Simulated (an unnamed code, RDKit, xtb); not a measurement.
# C4H12SSi: ranking a sample of isomers, part 2 of 2

Which of a sample of isomers of C4H12SSi is the most stable in the gas at 298.15 K, and what are its properties? The sample is small against all isomers, and the most stable one of this formula need not be in it.

xtb, the unnamed code and PySCF; isolated molecules. Earlier steps stand in the parts before.

## Step 9: Last filter: a higher level

Each finalist gets a single point at CCSD(T)/def2-SVP + MP2/def2-TZVPP - MP2/def2-SVP.

c443b, CCSD(T)/def2-SVP:

Input file input.yaml:

```yaml
basis:
  gaussian:
    orbitals: def2-SVP
crystal:
  periodic: [false, false, false]
  atoms:
    - {symbol: C, position_ang: [-1.643939, 1.794056, -2.449914]}
    - {symbol: C, position_ang: [-1.424283, 0.390706, -1.867449]}
    - {symbol: C, position_ang: [0.812642, 1.297231, 0.137250]}
    - {symbol: C, position_ang: [3.254094, -0.124454, -2.156163]}
    - {symbol: S, position_ang: [1.629166, 0.229065, -2.936870]}
    - {symbol: Si, position_ang: [0.324549, 0.067614, -1.213463]}
    - {symbol: H, position_ang: [-0.953400, 1.994996, -3.294271]}
    - {symbol: H, position_ang: [-1.467748, 2.584487, -1.691256]}
    - {symbol: H, position_ang: [-2.679513, 1.925085, -2.826139]}
    - {symbol: H, position_ang: [-2.125677, 0.198599, -1.024802]}
    - {symbol: H, position_ang: [-1.645718, -0.390488, -2.626721]}
    - {symbol: H, position_ang: [0.419052, -1.330381, -0.647515]}
    - {symbol: H, position_ang: [1.839763, 1.105563, 0.508028]}
    - {symbol: H, position_ang: [0.122169, 1.213362, 1.002556]}
    - {symbol: H, position_ang: [0.773415, 2.336988, -0.245153]}
    - {symbol: H, position_ang: [3.249933, -1.106031, -1.642010]}
    - {symbol: H, position_ang: [4.001152, -0.155627, -2.971715]}
    - {symbol: H, position_ang: [3.545066, 0.669154, -1.440454]}
correlation:
  method: ccsd_t
  frozen_orbitals: {S: 5, Si: 5, H: 0, C: 1}
```

Run with:

```
dft run input.yaml --threads 4 --pin off --max-ram 7830MiB --events-out events.jsonl --progress --plain --runs-dir runs
```

The log of the run, cut to the lines that bear on the results:

```text
Warning: RAYON_NUM_THREADS=4 ignored (pool sized by the plan → 4); use --threads N
Functional definition: HF
  name "HF"
[...]
1542 factors; integrals over basis functions are off by at most 1.2e-3 eV
[...]
mean field -22983.63598440 eV, -844.6330435587 hartree, gradient 1.3e-6 eV, S^2 0.000000; 0 other end points of the search recorded, 0 dependent functions left out
14 core orbitals not correlated: weight in the atoms' cores, before any rotation towards them, 1.000 or more for the frozen orbitals, at most 0.000 for the correlated occupied ones
reference -22983.63598440 eV, -844.6330435587 hartree; 19, 19 occupied and 119, 119 virtual orbitals, 1542 factors
second order -22.15897653 eV of doubles, -0.00000000 eV of singles
cycle   1  -23.79993420 eV  change    -1.6e0 eV  update   9.9e-2
[...]
cycle   8  -24.54867823 eV  change   -6.3e-6 eV  update   2.6e-5
perturbative correction -0.73806029 eV, -0.0271232153 hartree
Total energy: -23008.92272291 eV, -845.5623140591 hartree
```

It took 31 s on 4 threads of Arm Neoverse V1, shared host; peak memory 1.3 GiB.

## Step 10: c443b at MP2/def2-TZVPP

Input file input.yaml:

```yaml
crystal:
  periodic: [false, false, false]
  atoms:
    - symbol: C
      position_ang: [-1.643939, 1.794056, -2.449914]
    - symbol: C
      position_ang: [-1.424283, 0.390706, -1.867449]
    - symbol: C
      position_ang: [0.812642, 1.297231, 0.137250]
    - symbol: C
      position_ang: [3.254094, -0.124454, -2.156163]
    - symbol: S
      position_ang: [1.629166, 0.229065, -2.936870]
    - symbol: Si
      position_ang: [0.324549, 0.067614, -1.213463]
    - symbol: H
      position_ang: [-0.953400, 1.994996, -3.294271]
    - symbol: H
      position_ang: [-1.467748, 2.584487, -1.691256]
    - symbol: H
      position_ang: [-2.679513, 1.925085, -2.826139]
    - symbol: H
      position_ang: [-2.125677, 0.198599, -1.024802]
    - symbol: H
      position_ang: [-1.645718, -0.390488, -2.626721]
    - symbol: H
      position_ang: [0.419052, -1.330381, -0.647515]
    - symbol: H
      position_ang: [1.839763, 1.105563, 0.508028]
    - symbol: H
      position_ang: [0.122169, 1.213362, 1.002556]
    - symbol: H
      position_ang: [0.773415, 2.336988, -0.245153]
    - symbol: H
      position_ang: [3.249933, -1.106031, -1.642010]
    - symbol: H
      position_ang: [4.001152, -0.155627, -2.971715]
    - symbol: H
      position_ang: [3.545066, 0.669154, -1.440454]
basis:
  gaussian:
    orbitals: def2-TZVPP
total_charge: 0
correlation:
  method: mp2
  frozen_orbitals: {S: 5, Si: 5, H: 0, C: 1}
```

Run with:

```
dft run input.yaml --threads 4 --pin off --max-ram 7830MiB --events-out events.jsonl --progress --plain --runs-dir runs
```

The log of the run:

```text
Warning: RAYON_NUM_THREADS=4 ignored (pool sized by the plan → 4); use --threads N
[... 2 set-up lines as earlier in the session ...]
  exchange = exact_x
  correlation = 0
2141 factors; integrals over basis functions are off by at most 1.1e-3 eV
mean field evaluation 1: about -22990.0974 eV, gradient 3.9e1 eV
mean field evaluation 2: about -22990.4122 eV, gradient 4.0e1 eV
mean field evaluation 4: about -22994.8439 eV, gradient 4.2e0 eV
mean field evaluation 8: about -22994.9167 eV, gradient 2.3e-1 eV
mean field -22994.91692664 eV, -845.0476105396 hartree, gradient 2.8e-6 eV, S^2 0.000000; 0 other end points of the search recorded, 0 dependent functions left out
14 core orbitals not correlated: weight in the atoms' cores, before any rotation towards them, 1.000 or more for the frozen orbitals, at most 0.000 for the correlated occupied ones
reference -22994.91692664 eV, -845.0476105396 hartree; 19, 19 occupied and 343, 343 virtual orbitals, 2141 factors
second order -27.65447140 eV of doubles, -0.00000000 eV of singles
Total energy: -23022.57139804 eV, -846.0638936185 hartree
```

Wall time 12 s (4 threads of Arm Neoverse V1, shared host); peak memory 1.4 GiB.

## Step 11: c797a at CCSD(T)/def2-SVP

Input file input.yaml:

```yaml
crystal:
  periodic: [false, false, false]
  atoms:
    - symbol: C
      position_ang: [1.309368, 2.112731, -0.014356]
    - symbol: C
      position_ang: [1.007079, 0.731975, 0.567682]
    - symbol: C
      position_ang: [0.406623, -0.238673, -0.455391]
    - symbol: C
      position_ang: [0.066164, -1.627209, 0.108309]
    - symbol: S
      position_ang: [3.202644, -2.632586, -0.623004]
    - symbol: Si
      position_ang: [1.538155, -2.626079, 0.772660]
    - symbol: H
      position_ang: [1.741918, 2.794366, 0.745193]
    - symbol: H
      position_ang: [2.031141, 2.046171, -0.855289]
    - symbol: H
      position_ang: [0.389486, 2.592119, -0.409589]
    - symbol: H
      position_ang: [1.940858, 0.297414, 0.993089]
    - symbol: H
      position_ang: [0.312497, 0.828789, 1.431868]
    - symbol: H
      position_ang: [1.116683, -0.360147, -1.304252]
    - symbol: H
      position_ang: [-0.508438, 0.218701, -0.893157]
    - symbol: H
      position_ang: [-0.677331, -1.546418, 0.933960]
    - symbol: H
      position_ang: [-0.409003, -2.252720, -0.677506]
    - symbol: H
      position_ang: [1.992316, -2.121037, 2.117065]
    - symbol: H
      position_ang: [1.167109, -4.076718, 0.904213]
    - symbol: H
      position_ang: [3.478835, -1.308240, -0.454485]
basis:
  gaussian:
    orbitals: def2-SVP
correlation:
  method: ccsd_t
  frozen_orbitals: {S: 5, Si: 5, H: 0, C: 1}
```

Run with:

```
dft run input.yaml --threads 4 --pin off --max-ram 7830MiB --events-out events.jsonl --progress --plain --runs-dir runs
```

The log of the run, cut to the lines that bear on the results:

```text
Warning: RAYON_NUM_THREADS=4 ignored (pool sized by the plan → 4); use --threads N
[... 2 set-up lines as earlier in the session ...]
[...]
1539 factors; integrals over basis functions are off by at most 1.3e-3 eV
[...]
mean field -22983.49731866 eV, -844.6279476869 hartree, gradient 2.0e-6 eV, S^2 0.000000; 0 other end points of the search recorded, 0 dependent functions left out
14 core orbitals not correlated: weight in the atoms' cores, before any rotation towards them, 1.000 or more for the frozen orbitals, at most 0.000 for the correlated occupied ones
reference -22983.49731866 eV, -844.6279476869 hartree; 19, 19 occupied and 119, 119 virtual orbitals, 1539 factors
second order -22.16886057 eV of doubles, -0.00000000 eV of singles
cycle   1  -23.84972298 eV  change    -1.7e0 eV  update   9.9e-2
[...]
cycle   8  -24.60651775 eV  change   -5.1e-6 eV  update   2.4e-5
perturbative correction -0.73582615 eV, -0.0270411121 hartree
Total energy: -23008.83966256 eV, -845.5592616474 hartree
```

Run time: 31 s. Hardware: 4 threads of Arm Neoverse V1, shared host; peak memory 1.3 GiB.

## Step 12: Putting it together

Energies in kcal/mol from c443b; G adds the thermal terms to the CCSD(T)/def2-SVP + MP2/def2-TZVPP - MP2/def2-SVP energy. The columns left of the relaxed level are at the tight-binding geometries.

| label | SMILES | spin | GFN2-xTB | HF/STO-3G | r2SCAN-D4/def2-SVP | PBE-D3(BJ)/def2-SVP | HF/def2-SVP | MP2/def2-SVP | CCSD(T)/def2-SVP + MP2/def2-TZVPP - MP2/def2-SVP | G | share at equilibrium | T1 |
| --- | --- | --- | --- | --- | --- | --- | --- | --- | --- | --- | --- | --- |
| c443b | CC[Si@H](C)SC | singlet | 0.0 | 0.0 | 0.0 | 0.0 | 0.0 | 0.0 | 0.0 | 0.0 | 100.0 % | 0.009 |
| c797a | CCCC[SiH2]S | singlet | -12.3 | 12.4 | 5.8 | 4.8 | 3.2 | 3.0 | 6.4 | 5.8 | < 0.1 % | 0.008 |
| c924d | CCC[SiH2]SC | singlet | -6.1 | 10.6 | 9.6 | 8.8 | 8.8 | 8.3 | 10.1 | 10.3 | < 0.1 % | 0.009 |
| c422a | CS[SiH2]C(C)C | singlet | -6.1 | 11.3 | 10.6 | 9.4 | 9.8 | 8.7 | 10.6 | 10.6 | < 0.1 % | 0.009 |

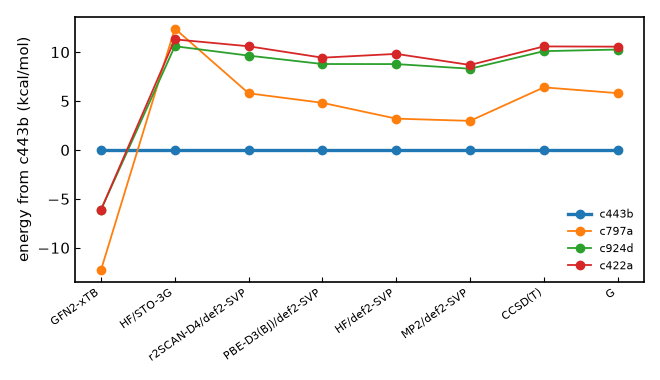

The finalists at each level, measured from c443b.

Lowest found: c443b, `CC[Si@H](C)SC`, a singlet. Some bond lengths: C1–C2 1.535 Å, C4–S5 1.837 Å, C2–Si6 1.895 Å, C3–Si6 1.891 Å, S5–Si6 2.168 Å, C1–H7 1.109 Å, C1–H8 1.110 Å, C1–H9 1.110 Å, C2–H10 1.113 Å, C2–H11 1.112 Å, Si6–H12 1.511 Å, C3–H13 1.109 Å, C3–H14 1.110 Å, C3–H15 1.109 Å, C4–H16 1.108 Å, C4–H17 1.106 Å. Some angles: C1–C2–Si6 114.8°, C4–S5–Si6 100.4°, C2–Si6–C3 112.0°, C2–Si6–S5 105.6°, C3–Si6–S5 111.4°, C1–C2–H10 110.8°, C1–C2–H11 110.8°, Si6–C2–H10 106.9°, Si6–C2–H11 107.4°, C2–C1–H7 111.4°.

```xyz
18

C    -1.6439    1.7941   -2.4499
C    -1.4243    0.3907   -1.8674
C     0.8126    1.2972    0.1373
C     3.2541   -0.1245   -2.1562
S     1.6292    0.2291   -2.9369
Si    0.3245    0.0676   -1.2135
H    -0.9534    1.9950   -3.2943
H    -1.4677    2.5845   -1.6913
H    -2.6795    1.9251   -2.8261
H    -2.1257    0.1986   -1.0248
H    -1.6457   -0.3905   -2.6267
H     0.4191   -1.3304   -0.6475
H     1.8398    1.1056    0.5080
H     0.1222    1.2134    1.0026
H     0.7734    2.3370   -0.2452
H     3.2499   -1.1060   -1.6420
H     4.0012   -0.1556   -2.9717
H     3.5451    0.6692   -1.4405
```

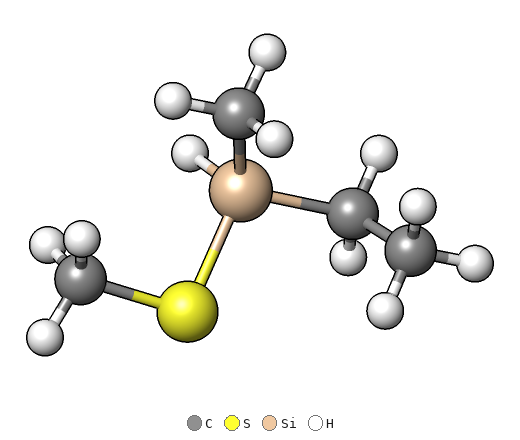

The lowest structure found, seen from a chosen angle (carbon grey, sulfur yellow, silicon light orange, hydrogen white).

## Step 13: Outcome

The summary covers parts 1 to 2.

```
                                 quantity                                                                     value
                   lowest structure found                                                    CC[Si@H](C)SC, singlet
                            next finalist                            CCCC[SiH2]S, singlet, 5.8 kcal/mol higher in G
share at equilibrium, among the finalists                                                                   100.0 %
                                   funnel  43 starts, 43 minima at GFN2-xTB, 18 screening runs, 6 relaxed, 4 ranked
```

**Reading.** The search ends on `CC[Si@H](C)SC`. Among the finalists first place is clear (5.8 kcal/mol); structures outside the list aren't covered. HF/STO-3G, r2SCAN-D4/def2-SVP, PBE-D3(BJ)/def2-SVP, HF/def2-SVP and MP2/def2-SVP already put its bonding pattern lowest among the structures in one piece; GFN2-xTB favours the singlet CC(C)(C)S[SiH3] (c448a, not a finalist). 19 minima inside the window were never screened. The search is not exhaustive (a finite list of starts, one conformer a finalist), so a lower isomer can't be ruled out. Only 12 drawn patterns were tried, so whole families of isomers are missing, and the result ranks this sample alone.
